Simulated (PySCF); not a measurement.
## Run report: Si4H7O4, geometry relaxation

- system: Si4H7O4, multiplicity 2
- method: PBE0-D3(BJ)/def2-SVP geometry optimisation, gas phase (PySCF 2.14.0)

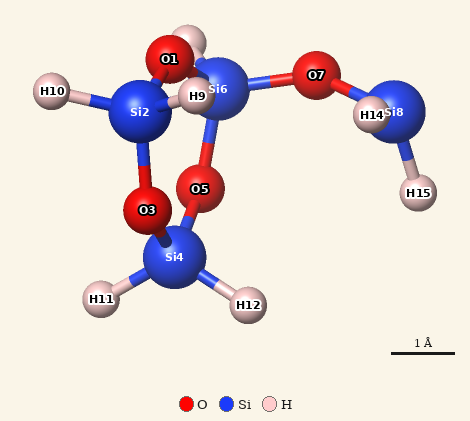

*The input geometry (ball-and-stick view, seen at a tilt; atoms are numbered from 1 in the order of the input).*

The input
```
{"job": {"xc": "PBE0", "basis": "def2-SVP", "d3": "d3bj", "grid": 2, "kind": "geom", "shake": 0.01}, "charge": 0, "multiplicity": 2}
O      0.084244     1.302481     1.060694
Si     1.453094     0.532174     1.301417
O      1.231418    -1.039693     0.943532
Si    -0.046400    -1.844928     0.485396
O     -1.321378    -0.815103     0.344401
Si    -1.291610     0.819816     0.317625
O     -1.250049     1.303885    -1.210260
Si    -0.411936     1.020113    -2.592028
H      2.443408     1.039912     0.374905
H      1.715748     0.642004     2.738712
H     -0.456492    -2.753782     1.573662
H      0.223897    -2.382087    -0.825817
H     -2.468285     1.339039     1.000370
H      0.996709     1.063127    -2.345137
H     -0.913293    -0.252328    -3.152802
```

The first line tells a small driver script what to run in PySCF; the rest is the geometry in Å.

Hardware: 1 CPU thread, shared host.

Run as:
```bash
OMP_NUM_THREADS=1 python <driver script> task.json out
```

Output
```
step   0  E = -1461.95809787  max force = 0.042706
step   1  E = -1461.97810270  max force = 0.008446
step   2  E = -1461.97849704  max force = 0.004129
step   3  E = -1461.97859179  max force = 0.001362
step   4  E = -1461.97864555  max force = 0.001552
step   5  E = -1461.97873389  max force = 0.003401
step   6  E = -1461.97884711  max force = 0.005494
step   7  E = -1461.97897795  max force = 0.005886
step   8  E = -1461.97916670  max force = 0.003695
step   9  E = -1461.97935236  max force = 0.001625
step  10  E = -1461.97937599  max force = 0.001555
step  11  E = -1461.97942886  max force = 0.001101
step  12  E = -1461.97952200  max force = 0.001263
step  13  E = -1461.97966235  max force = 0.002742
step  14  E = -1461.97970153  max force = 0.003329
step  15  E = -1461.97981922  max force = 0.001908
step  16  E = -1461.97984932  max force = 0.000551
step  17  E = -1461.97985524  max force = 0.000326
optimisation converged
```

Trajectory as extended XYZ (Å, eV, eV/Å), 7 of the 18 frames kept, from step=0 to step=17
```
15
Properties=species:S:1:pos:R:3:forces:R:3 step=0 energy=-39781.90615
O     0.0842    1.3025    1.0607   -1.7868   1.3918  -0.1876
Si    1.4531    0.5322    1.3014    1.8453  -0.1316   1.0062
O     1.2314   -1.0397    0.9435    2.1960   0.3817   0.5567
Si   -0.0464   -1.8449    0.4854   -2.1718  -1.7160   0.0151
O    -1.3214   -0.8151    0.3444   -0.4212   0.0951  -0.0542
Si   -1.2916    0.8198    0.3176   -0.8813  -0.0577   0.8466
O    -1.2501    1.3039   -1.2103   -0.3534   0.7362  -0.6292
Si   -0.4119    1.0201   -2.5920   -1.0938   0.2899  -1.0193
H     2.4434    1.0399    0.3749    0.7374   0.3421  -0.2563
H     1.7158    0.6420    2.7387    0.4832   0.0840   0.3402
H    -0.4565   -2.7538    1.5737    0.1002  -0.5004  -0.0777
H     0.2239   -2.3821   -0.8258    0.1077  -0.6751  -0.7252
H    -2.4683    1.3390    1.0004   -0.2202   0.2251   0.1172
H     0.9967    1.0631   -2.3451    1.3605  -0.1183   0.2651
H    -0.9133   -0.2523   -3.1528    0.0980  -0.3467  -0.1975
15
Properties=species:S:1:pos:R:3:forces:R:3 step=3 energy=-39782.46381
O     0.0668    1.3339    1.0755   -0.0120   0.0150  -0.0263
Si    1.5011    0.5483    1.3783    0.0328  -0.0246   0.0036
O     1.2603   -1.0587    1.0203    0.0367   0.0242   0.0251
Si   -0.0754   -1.9118    0.5249   -0.0581  -0.0392  -0.0295
O    -1.3200   -0.8189    0.3475    0.0423  -0.0233  -0.0217
Si   -1.3167    0.8370    0.3106   -0.0236   0.0700   0.0282
O    -1.3031    1.3507   -1.2516   -0.0040  -0.0463  -0.0085
Si   -0.5026    1.1104   -2.6931    0.0368   0.0138   0.0216
H     2.5726    1.0878    0.5011   -0.0134   0.0003   0.0034
H     1.8456    0.6998    2.8147   -0.0053  -0.0006   0.0003
H    -0.4539   -2.9129    1.5537    0.0042   0.0030   0.0049
H     0.2144   -2.5567   -0.7834   -0.0019   0.0110   0.0125
H    -2.5048    1.3847    0.9816    0.0015  -0.0069   0.0030
H     0.9781    1.0446   -2.4381   -0.0305  -0.0032  -0.0069
H    -0.9736   -0.1635   -3.3274   -0.0054   0.0067  -0.0097
15
Properties=species:S:1:pos:R:3:forces:R:3 step=6 energy=-39782.47076
O     0.0939    1.3349    1.0697    0.1350  -0.1068   0.0217
Si    1.5076    0.5380    1.4670   -0.0626   0.1643   0.0132
O     1.2947   -1.0765    1.1442   -0.2336  -0.1221  -0.0888
Si   -0.0178   -1.9296    0.5556    0.2825   0.0428   0.1132
O    -1.2326   -0.8327    0.2870   -0.0936   0.0560  -0.0220
Si   -1.2713    0.8251    0.2875   -0.0032  -0.0101  -0.0333
O    -1.2670    1.3622   -1.2650   -0.0633  -0.0193   0.0289
Si   -0.5250    1.1966   -2.7442    0.0502   0.0104  -0.0317
H     2.6180    1.0654    0.6334    0.0097  -0.0059  -0.0044
H     1.7699    0.7346    2.9154    0.0067  -0.0145  -0.0013
H    -0.4608   -2.9215    1.5672   -0.0095   0.0006  -0.0017
H     0.3647   -2.5831   -0.7221   -0.0087  -0.0057  -0.0137
H    -2.4798    1.3228    0.9616    0.0029   0.0064   0.0018
H     0.8842    0.7130   -2.5514    0.0026  -0.0067   0.0075
H    -1.2897    0.2255   -3.5913   -0.0150   0.0109   0.0107
15
Properties=species:S:1:pos:R:3:forces:R:3 step=8 energy=-39782.47946
O     0.1524    1.3094    1.0379    0.0835  -0.0407   0.0422
Si    1.5121    0.5272    1.6069   -0.0941   0.0969  -0.0295
O     1.3031   -1.1004    1.3526   -0.1362  -0.1080  -0.0810
Si    0.0722   -1.9672    0.6295    0.1900   0.1049   0.1306
O    -1.0985   -0.8746    0.1942   -0.1136   0.0631  -0.0373
Si   -1.1878    0.7821    0.2248    0.0653  -0.1199  -0.0086
O    -1.1864    1.3521   -1.3117   -0.0797   0.0158   0.0104
Si   -0.5120    1.2807   -2.8295    0.0382   0.0412  -0.0122
H     2.6963    1.0018    0.8466    0.0240  -0.0020   0.0069
H     1.6464    0.7923    3.0614    0.0179  -0.0025   0.0027
H    -0.4862   -2.9339    1.6081   -0.0091  -0.0074  -0.0111
H     0.5972   -2.6485   -0.5802   -0.0018  -0.0173  -0.0206
H    -2.4192    1.2296    0.8937   -0.0003   0.0130   0.0056
H     0.4980    0.1737   -2.8868    0.0235  -0.0386  -0.0027
H    -1.5986    1.0504   -3.8329   -0.0075   0.0015   0.0048
15
Properties=species:S:1:pos:R:3:forces:R:3 step=11 energy=-39782.48659
O     0.2508    1.2450    0.9665   -0.0317   0.0367   0.0019
Si    1.5183    0.4767    1.7167    0.0206  -0.0394   0.0133
O     1.2568   -1.1593    1.5653    0.0566   0.0270   0.0088
Si    0.1139   -2.0340    0.7366   -0.0447  -0.0263  -0.0416
O    -0.9760   -0.9489    0.1008   -0.0021  -0.0101   0.0290
Si   -1.0791    0.7035    0.1426    0.0320  -0.0017   0.0031
O    -1.0783    1.3015   -1.3799   -0.0455   0.0212  -0.0318
Si   -0.4591    1.2917   -2.9243    0.0248  -0.0175   0.0180
H     2.7891    0.8470    1.0418   -0.0025  -0.0021  -0.0021
H     1.5418    0.8389    3.1565   -0.0045   0.0034  -0.0015
H    -0.5849   -2.9480    1.6753    0.0003   0.0021   0.0014
H     0.7588   -2.7824   -0.3735    0.0019   0.0028   0.0065
H    -2.3166    1.1389    0.8123    0.0008  -0.0033  -0.0038
H    -0.3875   -0.1170   -3.4364   -0.0081   0.0077  -0.0023
H    -1.3590    2.1209   -3.7856    0.0021  -0.0007   0.0010
15
Properties=species:S:1:pos:R:3:forces:R:3 step=14 energy=-39782.49401
O     0.3180    1.2064    0.9490   -0.0647  -0.1712   0.0126
Si    1.5825    0.3660    1.6323    0.0409   0.0568   0.0323
O     1.2633   -1.2581    1.4675   -0.0632   0.0291  -0.0305
Si    0.0222   -2.0785    0.7259   -0.0085  -0.0346  -0.0539
O    -1.0529   -0.9455    0.1457    0.0800  -0.0016   0.0606
Si   -1.0755    0.7100    0.1979    0.0530   0.1388  -0.0567
O    -1.1117    1.3179   -1.3265   -0.0549  -0.0575   0.0605
Si   -0.4647    1.1005   -2.8470    0.0027   0.0112  -0.0679
H     2.8393    0.6994    0.9147   -0.0003   0.0034  -0.0079
H     1.6747    0.7039    3.0758   -0.0007  -0.0026  -0.0025
H    -0.6593   -2.9479    1.7176   -0.0056   0.0075   0.0108
H     0.5542   -2.8687   -0.4146    0.0031   0.0085   0.0110
H    -2.2603    1.1924    0.9269    0.0006   0.0167  -0.0115
H    -1.4255    0.3296   -3.7009    0.0050  -0.0117   0.0266
H    -0.2155    2.4471   -3.4497    0.0125   0.0072   0.0166
15
Properties=species:S:1:pos:R:3:forces:R:3 step=17 energy=-39782.49819
O     0.2846    1.2140    0.9853   -0.0008   0.0040   0.0168
Si    1.5733    0.3943    1.6449   -0.0090   0.0035  -0.0103
O     1.2796   -1.2297    1.4412    0.0066  -0.0064   0.0029
Si    0.0424   -2.0592    0.7038    0.0014   0.0085   0.0014
O    -1.0517   -0.9305    0.1580   -0.0109  -0.0003   0.0006
Si   -1.0902    0.7257    0.2039    0.0022  -0.0041  -0.0049
O    -1.1131    1.3204   -1.3244    0.0080  -0.0076  -0.0053
Si   -0.4334    1.0979   -2.8317    0.0001   0.0057   0.0055
H     2.8175    0.7712    0.9265    0.0015  -0.0011   0.0011
H     1.6653    0.7026    3.0947    0.0012   0.0020   0.0005
H    -0.6162   -2.9494    1.6931   -0.0002  -0.0012  -0.0013
H     0.5745   -2.8249   -0.4524    0.0003  -0.0024  -0.0006
H    -2.2887    1.2105    0.9082   -0.0005   0.0003  -0.0016
H    -1.2465    0.1095   -3.6105   -0.0012  -0.0006  -0.0029
H    -0.4086    2.4223   -3.5262    0.0014  -0.0002  -0.0020
```

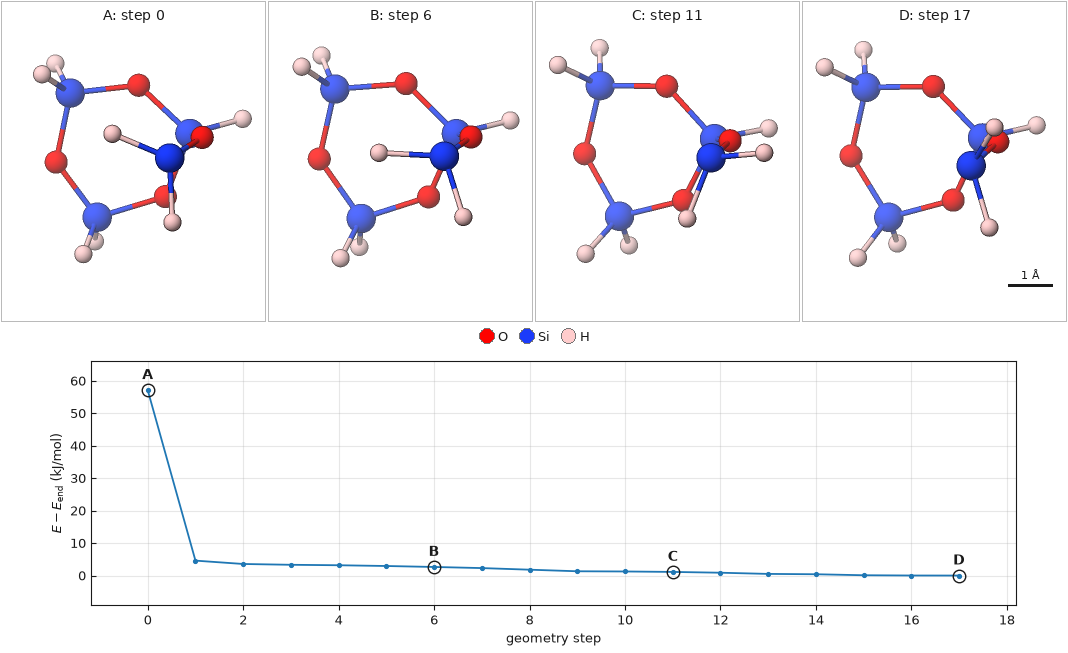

*Frames of the relaxation (ball-and-stick view, seen at a tilt) above the curves, on which the letters mark them (steps are counted from 0).*

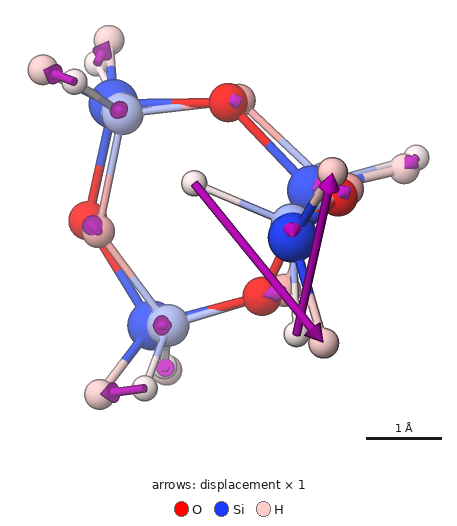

*Start (faint) and end (solid) with the displacements as pink arrows, at true length (ball-and-stick view, seen at a tilt). The two geometries are laid on each other by the best rigid fit.*

After 17 geometry steps the energy has fallen by 57.1 kJ/mol. The largest force component goes from 2.2 to 0.017 eV/Å. H14 moves most after the best rigid fit: 2.80 Å. By element the largest moves are H 2.80 Å, O 0.58 Å, Si 0.39 Å. Among the contacts that change: O3–Si4 1.578 → 1.662 Å, O1–Si2 1.589 → 1.664 Å, Si8–H14 1.431 → 1.498 Å, Si4–H12 1.443 → 1.485 Å. Among the angles that change: H11–Si4–H12 119.5° → 111.6°, H9–Si2–H10 118.6° → 111.6°, O5–Si4–H11 103.5° → 109.5°. (Atoms are counted from 1 in the order of the input.)

Key numbers

```json
{"quantity": "outcome", "value": "converged"}
{"quantity": "total energy", "value": "−1461.979855 hartree"}
{"quantity": "⟨S²⟩", "value": "0.751"}
{"quantity": "dipole moment", "value": "0.57 D"}
{"quantity": "point group", "value": "C1"}
{"quantity": "wall time", "value": "11 min"}
{"quantity": "peak memory", "value": "0.95 GiB"}
```

Hardware: one thread of Arm Neoverse V2. The machine was shared with other jobs.
